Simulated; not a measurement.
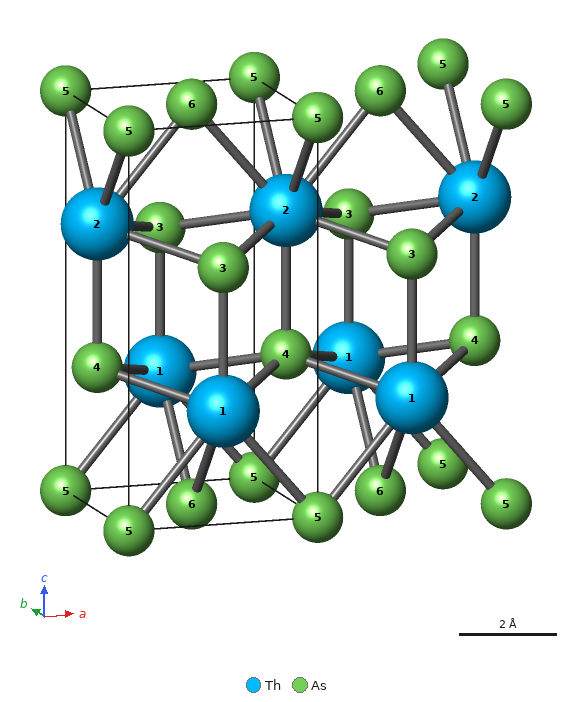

The input geometry (ball-and-stick view of the cell of the calculation, repeated 2 × 1 × 1, seen slightly off an axis; atoms are numbered from 1 in the order of the input).

Density-of-states calculation of ThAs2 (part 1 of 2)

ThAs2 (P4/nmm, 6 atoms in the cell), computed with DFT PBE+U by linear response, scalar-relativistic, plane waves, PAW, no spin polarisation.

It belongs to a series of runs on one base structure; here: U by linear-response. Figures and captions count atoms from 1; the log counts them from 0 in places.

**What the program printed**
```
Warning: output.stress: scf.convergence.dr2_threshold = 1e-7 eV (the SCF's general default) is looser than the 6e-10 eV advised for a printed stress (1e-10 eV for each atom of the cell: 6). What an SCF threshold leaves in a stress goes as its square root, and in the free energy as the threshold itself, and one threshold admits the most on a small cell: of the crystals measured, under no hybrid functional and no lock of the moments, on runs that ended without the residual-converged pass, on stresses that held no estimate of that error, the worst erred by over 100 MPa in a component at 1e-7 eV an atom and by under 5 at 1e-10. Set scf.convergence.dr2_threshold to 6e-10 eV or tighter. The threshold is an SCF's pass mark: one that does not reach it within its budget of iterations ends unconverged, or closes short of it on a stop that the run arms, and scf.convergence.dr2_threshold's page says what that costs each kind of run
Engine: dft, aarch64-unknown-linux-gnu
Pseudopotentials: kind: paw
Pseudopotential: Th, paw, valence charge 12, recommended cutoff 420 eV (normal), Th.paw
Pseudopotential: As, paw, valence charge 15, recommended cutoff 420 eV (normal), As.paw
Functional definition: PBE
  parameter kappa = 0.804
  parameter beta = 0.06672455060314922
  exchange = pbe_x(kappa = kappa, mu = beta*pi^2/3)
  correlation = pbe_c(beta = beta)
davidson cushion auto → on  (block headroom 9 < Hubbard manifold empty extent 14; pin scf.eigensolver.cushion to override)
LR-U cycle 1: input U_eff = [0.000, 0.000] eV
Crystal: 6 atoms, lattice volume = 143.163 Å³
Basis set: ecut = 420 eV, 2797 PW (Γ), exchange–correlation on 60×60×120 points (8 copies of the dense FFT grid, shifted against one another)
Bands: 51, of which v1, the nominal top of the filled ones, is band 42 counted from 1 (41 counted from 0)
Symmetry: 16 space group operations
Space group: P4/nmm (ITA 129), of the structure as read, at distance tolerance 5.2e-5 Å
k-points: 30 of 144
Non-local potential: Th, projectors of the file, l = 0: 3, l = 1: 2, l = 2: 2, l = 3: 3
Non-local potential: As, projectors of the file, l = 0: 2, l = 1: 2, l = 2: 3, l = 3: 1
PAW form: soft (Blöchl's): semilocal exchange-correlation on the pseudo side does not see the compensation charge
PAW one-centre angular grid: Th, 590 points (default); XC on 64 Gauss nodes
PAW one-centre angular grid: As, 590 points (default); XC on 64 Gauss nodes
Initial density: superposition of atomic densities (chi_scale 0.1, normalization cell, long waves of neutral atoms under a Hubbard term (reshape's long-wave potential 0.17 eV rms, cloud 3.25 Å wide))
Initial wavefunctions: pseudopotential atomic-orbital guess
Functional: x = pbe(κ = 0.804, μ = 0.2195149727645171), c = pbe(β = 0.06672455060314922)
iter 1 solved again at ethr=1.74e-2 eV; its pass at ethr=1.00e-1 eV (dr2=1.46e1 eV) is discarded
SCF iter   1: F=—  HF=-45900.526646 eV  |F-HF|=—  |Δ(HF+E_count)|=         —  Δρ=4.51e-2  dr2=1.48e1  ethr=1.74e-2  ⟨swp⟩=3.0  Hψ=7724  notcnv=0
preconditioner: auto → Resta (q_TF=auto, 2.496 Å⁻¹)  ε∞=5.0  [insulator: Δε(μ)=0.078 eV  Ē_g=9.839 eV  σ=0.050 eV  W_gap=0.58  n_scr=38 (ndim 8)  ℏωp=19.6 eV  f_vac=0.000  D(μ)=1.52/eV (n_scr^D=2)  ε∞_Penn≈5.0]
iter 2 solved again at ethr=6.22e-4 eV; its pass at ethr=1.74e-2 eV (dr2=5.22e-1 eV) is discarded
SCF iter   2: F=—  HF=-45898.258831 eV  |F-HF|=—  |Δ(HF+E_count)|=    2.27e0  Δρ=1.89e-2  dr2=5.17e-1  ethr=6.22e-4  ⟨swp⟩=5.1  Hψ=8077  notcnv=0  defer=2
preconditioner: auto → Kerker (q_TF=auto, 2.496 Å⁻¹)  [metal: Δε(μ)=0.052 eV  Ē_g=10.293 eV  σ=0.050 eV  W_gap=0.44  n_scr=38 (ndim 8)  ℏωp=19.6 eV  f_vac=0.000  D(μ)=3.65/eV (n_scr^D=24)]
SCF iter   3: F=—  HF=-45898.152971 eV  |F-HF|=—  |Δ(HF+E_count)|=   1.06e-1  Δρ=1.16e-2  dr2=2.11e-1  ethr=6.15e-4  ⟨swp⟩=2.3  Hψ=3400  notcnv=0  defer=1
SCF iter   4: F=—  HF=-45898.111627 eV  |F-HF|=—  |Δ(HF+E_count)|=   4.13e-2  Δρ=2.42e-3  dr2=2.58e-2  ethr=2.51e-4  ⟨swp⟩=4.6  Hψ=4064  notcnv=0  defer=4
SCF iter   5: F=—  HF=-45898.108804 eV  |F-HF|=—  |Δ(HF+E_count)|=   2.82e-3  Δρ=1.33e-3  dr2=3.67e-3  ethr=3.07e-5  ⟨swp⟩=4.0  Hψ=4696  notcnv=0
SCF iter   6: F=—  HF=-45898.108694 eV  |F-HF|=—  |Δ(HF+E_count)|=   1.11e-4  Δρ=5.25e-4  dr2=8.00e-4  ethr=4.37e-6  ⟨swp⟩=3.1  Hψ=3802  notcnv=0
SCF iter   7: F=—  HF=-45898.108575 eV  |F-HF|=—  |Δ(HF+E_count)|=   1.19e-4  Δρ=2.20e-4  dr2=2.30e-4  ethr=9.52e-7  ⟨swp⟩=3.0  Hψ=3920  notcnv=0
SCF iter   8: F=—  HF=-45898.108551 eV  |F-HF|=—  |Δ(HF+E_count)|=   2.40e-5  Δρ=1.15e-4  dr2=3.21e-5  ethr=2.74e-7  ⟨swp⟩=3.1  Hψ=3555  notcnv=0
SCF iter   9: F=—  HF=-45898.108557 eV  |F-HF|=—  |Δ(HF+E_count)|=   6.68e-6  Δρ=3.37e-5  dr2=2.79e-6  ethr=3.82e-8  ⟨swp⟩=4.1  Hψ=3853  notcnv=0
SCF iter  10: F=—  HF=-45898.108558 eV  |F-HF|=—  |Δ(HF+E_count)|=   5.35e-7  Δρ=7.59e-6  dr2=7.09e-8  ethr=3.32e-9  ⟨swp⟩=4.0  Hψ=4102  notcnv=0
SCF iter  11: F=—  HF=-45898.108558 eV  |F-HF|=—  |Δ(HF+E_count)|=   4.35e-8  Δρ=1.95e-6  dr2=1.19e-8  ethr=8.44e-11  ⟨swp⟩=4.7  Hψ=5060  notcnv=0
SCF iter  12: F=—  HF=-45898.108558 eV  |F-HF|=—  |Δ(HF+E_count)|=  8.08e-10  Δρ=5.83e-7  dr2=5.63e-10  ethr=1.41e-11  ⟨swp⟩=3.5  Hψ=3357  notcnv=0
SCF iter  13: F=—  HF=-45898.108558 eV  |F-HF|=—  |Δ(HF+E_count)|=  1.31e-10  Δρ=2.22e-7  dr2=1.39e-10  ethr=1.00e-12  ⟨swp⟩=4.2  Hψ=4188  notcnv=0
SCF iter  14: F=—  HF=-45898.108558 eV  |F-HF|=—  |Δ(HF+E_count)|=    0.00e0  Δρ=8.29e-8  dr2=3.89e-11  ethr=1.00e-12  ⟨swp⟩=2.0  Hψ=3122  notcnv=0
SCF iter  15: F=-45898.108558 eV  HF=-45898.108558 eV  |F-HF|=1.46e-11  |Δ(HF+E_count)|=  1.46e-11  Δρ=2.54e-8  dr2=2.44e-12  ethr=1.00e-12  ⟨swp⟩=2.0  Hψ=3122  notcnv=0
SCF 1 converged in 15 iterations: F = -45898.108558 eV  dr2 = 2.44e-12
  greatest PAW one-centre occupation: 0.999 electrons in one spin orbital (limit 2), on the As atom at site 5 (counted from 0), in its partial waves of l = 2
LR-U reference ψ shed before the perturbed-orbit SCFs — 0.06 GiB of wavefunction and exchange-operator storage released
NSCF: frozen V_eff on 30 k-points
NSCF: frozen V_eff on 96 k-points
DFPT response loops at q = (0, -0.5, 0) (fractional): preconditioner auto → Kerker (q_TF=auto, 2.496 Å⁻¹) (partly filled bands, converged f_vac=0.000); β = 1.00, the filter's whole step (`scf.mixing.beta` (0.50) is not read by the response loops under this deck's `scf.mixing.preconditioner`; to damp them name `kerker` or `kerker_dos`, under which they read `scf.mixing.beta`, and type it under 1.00, their step now; both keys bind the ground state too); Broyden in place of MSR1
NSCF: frozen V_eff on 30 k-points
DFPT response loops at q = (0, 0, 0) (fractional): mixed as the last ones told, above
NSCF: frozen V_eff on 60 k-points
DFPT response loops at q = (-0.5, -0.5, 0) (fractional): mixed as the last ones told, above
LR-U cycle 1: largest |computed − input| of the U and V asked for = 1.3202 eV
LR-U result after 1 cycle(s), on the 2×2×1 q mesh at shift [0, 0, 0]:
  orbit [0, 1]: n₀ = 1.1528, χ₀ = -0.4855 eV⁻¹, χ = -0.2954 eV⁻¹, U = 1.320 eV (written back: yes)
  q = [0.0000, 0.0000, 0.0000], weight 0.2500: sites [0] shifted on 30 pairs of k-points with 51 bands, 6 passes, the loops' stops and last bands leave some 2.1e-4 eV⁻¹ in χ
  q = [0.0000, -0.5000, 0.0000], weight 0.5000: sites [0] shifted on 48 pairs of k-points with 51 bands, 4 passes, the loops' stops and last bands leave some 3.8e-4 eV⁻¹ in χ
  q = [-0.5000, -0.5000, 0.0000], weight 0.2500: sites [0] shifted on 30 pairs of k-points with 51 bands, 4 passes, the loops' stops and last bands leave some 3.7e-4 eV⁻¹ in χ
SCF iter   1: F=—  HF=-45898.948926 eV  |F-HF|=—  |Δ(HF+E_count)|=         —  Δρ=4.28e-2  dr2=1.30e1  ethr=3.10e-3  ⟨swp⟩=5.5  Hψ=5277  notcnv=0
preconditioner: auto → Kerker (q_TF=auto, 2.496 Å⁻¹)  [metal: Δε(μ)=0.044 eV  Ē_g=10.272 eV  σ=0.050 eV  W_gap=0.41  n_scr=38 (ndim 8)  ℏωp=19.6 eV  f_vac=0.000  D(μ)=2.64/eV (n_scr^D=16)]
SCF iter   2: F=—  HF=-45897.705628 eV  |F-HF|=—  |Δ(HF+E_count)|=    1.24e0  Δρ=2.60e-2  dr2=5.53e0  ethr=3.10e-3  ⟨swp⟩=3.3  Hψ=2422  notcnv=0  defer=96
SCF iter   3: F=—  HF=-45896.912994 eV  |F-HF|=—  |Δ(HF+E_count)|=   7.93e-1  Δρ=7.49e-3  dr2=3.17e-1  ethr=3.10e-3  ⟨swp⟩=3.8  Hψ=3192  notcnv=0  defer=107
SCF iter   4: F=—  HF=-45896.817315 eV  |F-HF|=—  |Δ(HF+E_count)|=   9.57e-2  Δρ=4.85e-3  dr2=4.64e-2  ethr=3.77e-4  ⟨swp⟩=3.7  Hψ=3239  notcnv=0  defer=101
SCF iter   5: F=—  HF=-45896.810884 eV  |F-HF|=—  |Δ(HF+E_count)|=   6.43e-3  Δρ=1.36e-3  dr2=2.11e-2  ethr=5.52e-5  ⟨swp⟩=2.1  Hψ=1910  notcnv=0  defer=101
SCF iter   6: F=—  HF=-45896.808736 eV  |F-HF|=—  |Δ(HF+E_count)|=   2.15e-3  Δρ=6.95e-4  dr2=1.03e-3  ethr=2.51e-5  ⟨swp⟩=2.0  Hψ=1665  notcnv=0  defer=101
SCF iter   7: F=—  HF=-45896.808816 eV  |F-HF|=—  |Δ(HF+E_count)|=   8.01e-5  Δρ=2.64e-4  dr2=7.37e-4  ethr=1.23e-6  ⟨swp⟩=2.0  Hψ=2657  notcnv=0  defer=101
SCF iter   8: F=—  HF=-45896.808668 eV  |F-HF|=—  |Δ(HF+E_count)|=   1.48e-4  Δρ=1.03e-4  dr2=6.89e-5  ethr=8.77e-7  ⟨swp⟩=2.0  Hψ=2312  notcnv=0  defer=101
SCF iter   9: F=—  HF=-45896.808672 eV  |F-HF|=—  |Δ(HF+E_count)|=   3.86e-6  Δρ=4.81e-5  dr2=1.19e-5  ethr=8.21e-8  ⟨swp⟩=2.0  Hψ=1806  notcnv=0  defer=101
SCF iter  10: F=—  HF=-45896.808672 eV  |F-HF|=—  |Δ(HF+E_count)|=   4.79e-7  Δρ=1.18e-5  dr2=3.96e-7  ethr=1.42e-8  ⟨swp⟩=2.0  Hψ=1615  notcnv=0  defer=101
SCF iter  11: F=-45896.808672 eV  HF=-45896.808672 eV  |F-HF|=6.83e-9  |Δ(HF+E_count)|=   5.13e-8  Δρ=3.22e-6  dr2=3.16e-8  ethr=1.19e-10  ⟨swp⟩=19.0  Hψ=12450  notcnv=0
SCF 2 converged in 11 iterations: F = -45896.808672 eV  dr2 = 3.16e-8
SCF converged after 11 iterations
Free energy (F): -45896.808672 eV
Harris-Foulkes:  -45896.808672 eV  (|F-HF|=6.83e-9)
Internal energy: -45896.802545 eV  (E = F + TS)
E sigma→0 (E₀):  -45896.805609 eV
Entropy (-TS):   -0.006127 eV (-1.021 meV/atom)
Fermi energy:    12.971658 eV
--- Per-component energies (eV) ---
  E_band       = -790.409764
  E_kinetic    = 865.568554
  E_local      = -7426.019487  (includes V_loc(G=0)·N_el)
  E_nonlocal   = -2369.185895
  E_hartree    = 3988.162717
  E_xc         = -1098.277928
  E_vxc        = -676.900626  (∫ρ·V_xc dr)
  E_hubbard    = 1.214077  (on-site DFT+U / exact-exchange correction)
  E_vhub       = 1.110238  (the Hubbard potential's part of the band-sum identity)
  E_paw        = -31435.316969  (= ΣΔE_a)
  E_vpaw       = 838.689611  (= ΣTr[D̂ρ^β])
  E_aug_tail   = 0.000033  (compensation charges beyond the density's cutoff)
  E_ewald      = -8422.947647
  E_smearing   = -0.006127  (= −TS)
  E_closure    = -0.000000  (closes the sum)
  Σ components = -45896.808672   (vs F -45896.808672, Δ=0.00e0)
--- Forces (eV/Å), atoms counted from 1 ---
  atom   1  Th     0.00000000     0.00000000    -0.03472560
  atom   2  Th     0.00000000     0.00000000     0.03472560
  atom   3  As     0.00000000     0.00000000    -0.02992682
  atom   4  As     0.00000000     0.00000000     0.02992682
  atom   5  As     0.00000000     0.00000000    -0.00000000
  atom   6  As     0.00000000     0.00000000     0.00000000
  max |Σ_I F_I| component: 0.00e0 eV/Å
--- Stress (GPa, compression-positive) ---
        2.910087       0.000000       0.000000
        0.000000       2.910087       0.000000
        0.000000       0.000000       3.316438
  P = ⅓ Tr σ = 3.0455 GPa (30.455 kbar)
--- Band table (eV; the first three rows and the last of 30) ---
```

Timing: the run behind this (6 atoms in its input) took 30 s of wall time on 8 threads of Arm Neoverse V2. Command: `dft run input.yaml --threads 8 --pin off --max-ram 12288MiB --backend cpu --events-out ev --progress --plain --runs-dir out`. The host was shared, so the time is rough. The program was a development build.
